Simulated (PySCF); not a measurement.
# Run report: C₂H₁₁AsGaN, NMR shielding calculation

System: C₂H₁₁AsGaN.
Method: GIAO HSE06/pcSseg-0 NMR shielding, non-relativistic, gas phase (PySCF 2.14.0).

The geometry comes from this level: GFN2-xTB. It belongs to a series of runs on one base structure; here: HSE06/pcSseg-0; damp 0.2. Figures and captions count atoms from 1; the log counts them from 0 in places.

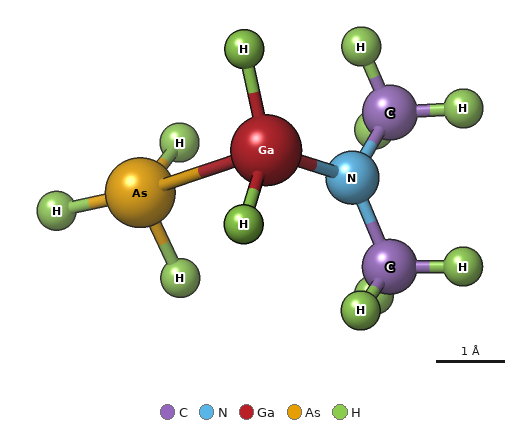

Fig. 1: The input geometry (ball-and-stick view, seen at a tilt). Sticks mark near contacts.

**Key numbers**

```json
{"quantity": "outcome", "value": "converged"}
{"quantity": "total energy", "value": "−4292.485832 hartree"}
{"quantity": "HOMO", "value": "−5.49 eV"}
{"quantity": "LUMO", "value": "−0.88 eV"}
{"quantity": "dipole moment", "value": "2.72 D"}
{"quantity": "isotropic shielding, C", "value": "146.9 to 147.0 ppm"}
{"quantity": "isotropic shielding, N", "value": "203.7 ppm"}
{"quantity": "isotropic shielding, Ga", "value": "1601.5 ppm"}
{"quantity": "isotropic shielding, As", "value": "2081.5 ppm"}
{"quantity": "isotropic shielding, H", "value": "27.4 to 30.7 ppm"}
{"quantity": "hardware", "value": "1 CPU thread, shared host"}
{"quantity": "wall time", "value": "32 s"}
{"quantity": "peak memory", "value": "0.7 GiB"}
```

**Notes**

Settings chosen away from the usual ones: HSE06/pcSseg-0; damp 0.2. Spin–orbit coupling is left out, which matters for the heavy atoms.

**Input**
```
{"job": {"kind": "nmr", "xc": "HSE06", "basis": "pcSseg-0", "pop": true, "scf": {"damp": 0.2}}, "charge": 0, "multiplicity": 1}
C     -0.908412    -1.450524    -0.517772
N     -0.818413    -0.068660    -0.099972
C     -1.255218     0.147458     1.262020
Ga    -0.211774     1.272047    -1.194309
As     2.325094     0.726419    -0.195446
H     -0.617702    -1.514055    -1.571950
H     -0.237379    -2.095634     0.070065
H     -1.929574    -1.838630    -0.409418
H     -1.211019     1.220369     1.477523
H     -2.285242    -0.200325     1.414538
H     -0.609601    -0.379749     1.981005
H     -0.378968     2.715110    -0.657370
H      0.017369     0.901799    -2.681490
H      2.303833    -0.759989    -0.285451
H      2.005430     0.658016     1.257026
H      3.803976     0.675291     0.139590
```

The first line tells a small driver script what to run in PySCF; the rest is the geometry in Å.

Launched with:
```bash
OMP_NUM_THREADS=1 python <driver script> task.json out
```

**What the program printed**
```
damping 0.20 in the first 6 cycles
final grid: 118864 points
cycle   1  E = -4292.4539814243  dE = -2.060e+00  |g| = 3.655e-01  |ddm| = 3.710e+00
cycle   2  E = -4292.4304587401  dE =  2.352e-02  |g| = 4.589e-01  |ddm| = 1.110e+00
cycle   3  E = -4292.3950862043  dE =  3.537e-02  |g| = 6.236e-01  |ddm| = 1.367e+00
cycle   4  E = -4292.1812662953  dE =  2.138e-01  |g| = 1.050e+00  |ddm| = 2.273e+00
cycle   5  E = -4292.0348223789  dE =  1.464e-01  |g| = 1.429e+00  |ddm| = 2.900e+00
cycle   6  E = -4289.8294729284  dE =  2.205e+00  |g| = 2.570e+00  |ddm| = 6.416e+00
cycle   7  E = -4277.1624963013  dE =  1.267e+01  |g| = 6.251e+00  |ddm| = 9.479e+00
cycle   8  E = -4291.5178821398  dE = -1.436e+01  |g| = 2.112e+00  |ddm| = 6.571e+00
cycle   9  E = -4292.2006969466  dE = -6.828e-01  |g| = 9.589e-01  |ddm| = 1.544e+00
cycle  10  E = -4292.3627031201  dE = -1.620e-01  |g| = 7.215e-01  |ddm| = 9.440e-01
cycle  11  E = -4292.4834747497  dE = -1.208e-01  |g| = 8.979e-02  |ddm| = 7.977e-01
cycle  12  E = -4292.4855460694  dE = -2.071e-03  |g| = 2.874e-02  |ddm| = 2.061e-01
cycle  13  E = -4292.4858215279  dE = -2.755e-04  |g| = 5.719e-03  |ddm| = 6.533e-02
cycle  14  E = -4292.4858321107  dE = -1.058e-05  |g| = 1.030e-03  |ddm| = 1.064e-02
cycle  15  E = -4292.4858324610  dE = -3.504e-07  |g| = 1.688e-04  |ddm| = 2.180e-03
cycle  16  E = -4292.4858324713  dE = -1.029e-08  |g| = 4.940e-05  |ddm| = 3.863e-04
cycle  17  E = -4292.4858324720  dE = -7.185e-10  |g| = 6.265e-06  |ddm| = 9.365e-05
converged SCF energy = -4292.4858324720

GIAO shielding tensors (ppm)
atom      isotropic    diamagn.    paramagn.     s11        s22        s33       span
  0 C      146.854     245.912     -99.058    123.082    127.111    190.368     67.286
  1 N      203.725     320.990    -117.265    134.194    228.901    248.080    113.886
  2 C      146.968     245.896     -98.927    123.142    127.358    190.406     67.264
  3 Ga    1601.544    2630.740   -1029.196   1510.335   1601.695   1692.601    182.266
  4 As    2081.476    2873.610    -792.134   1969.515   2129.429   2145.483    175.967
  5 H       29.753      30.246      -0.492     24.357     28.448     36.455     12.099
  6 H       30.484      29.923       0.561     25.420     29.039     36.992     11.572
  7 H       30.508      30.169       0.339     25.924     27.599     38.001     12.076
  8 H       29.758      30.246      -0.488     24.407     28.423     36.442     12.036
  9 H       30.514      30.168       0.346     25.918     27.609     38.015     12.097
 10 H       30.496      29.937       0.559     25.426     29.059     37.002     11.576
 11 H       27.415      29.961      -2.546     20.857     23.371     38.019     17.162
 12 H       27.400      29.929      -2.529     20.851     23.356     37.994     17.144
 13 H       30.742      31.031      -0.290     22.557     27.368     42.300     19.743
 14 H       30.745      31.048      -0.303     22.561     27.349     42.326     19.765
 15 H       29.882      29.169       0.712     22.532     22.971     44.142     21.610
```

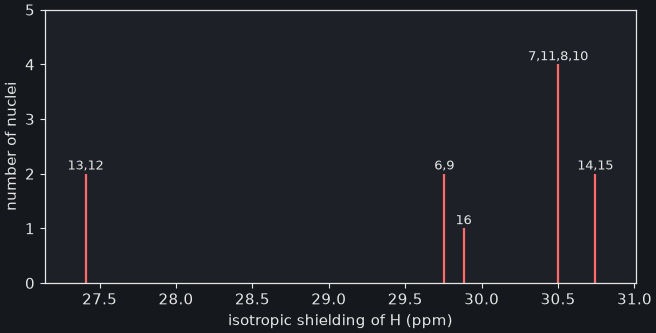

Fig. 2: Isotropic shieldings of the hydrogen nuclei in this fixed geometry, labelled by atom number; shielding grows to the right, so chemical shift grows to the left. The least shielded is H13 (27.4 ppm), the most shielded H15 (30.7 ppm).

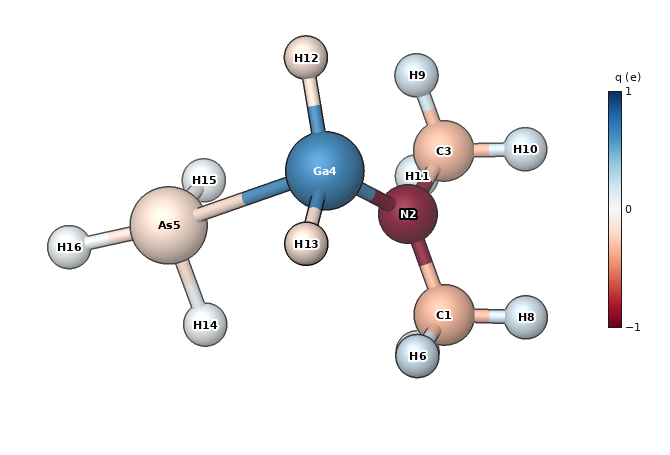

Fig. 3: Mulliken charges, as the colour of each atom (ball-and-stick view, seen at a tilt; atoms are numbered from 1 in the order of the input; Mulliken charges depend strongly on the basis). By element: C −0.37, N −0.96, Ga +0.66, As −0.18 and H −0.14 to +0.23 e.

Hardware used: one thread of AMD EPYC 7B13. The machine was shared with other jobs.
